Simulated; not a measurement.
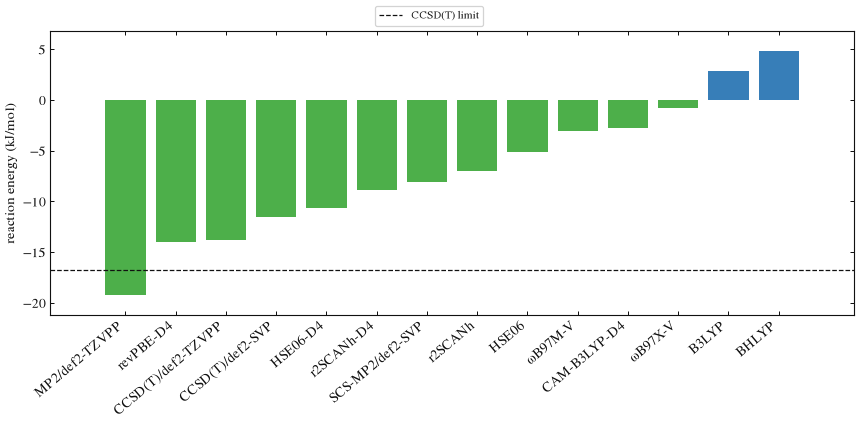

Electronic reaction energy of GeH₂O ([OH][GeH]) [singlet] + C₂H₇N (CNC) → C₂H₇GeN (C[N](C)[GeH]) [singlet] + H₂O (O) (SMILES in brackets) at several levels (functionals in def2-TZVPP unless a basis is named), isolated molecules at PBE0-D4 triple-zeta geometries, minima by their frequencies, no zero-point or thermal terms. The line is frozen-core CCSD(T) at the basis limit (MP2 extrapolated from triple and quadruple zeta, plus CCSD(T) less MP2 in a smaller set). No dispersion term is added to r2SCANh, HSE06, B3LYP and BHLYP. The distance of MP2/def2-TZVPP, CCSD(T)/def2-TZVPP, CCSD(T)/def2-SVP and SCS-MP2/def2-SVP to the limit includes basis error.

### Which level comes closest to the line (CCSD(T) limit), and which misses most?

Closest MP2/def2-TZVPP (−19.3 kJ/mol), against −16.8 kJ/mol; farthest BHLYP (4.8 kJ/mol).

### What range do the values span, the line included?

From −19.3 kJ/mol (MP2/def2-TZVPP) to 4.8 kJ/mol (BHLYP).

Caveats: no scalar relativity up to krypton; outer-core shells are correlated without core-valence functions, which makes the correlated values less sure.
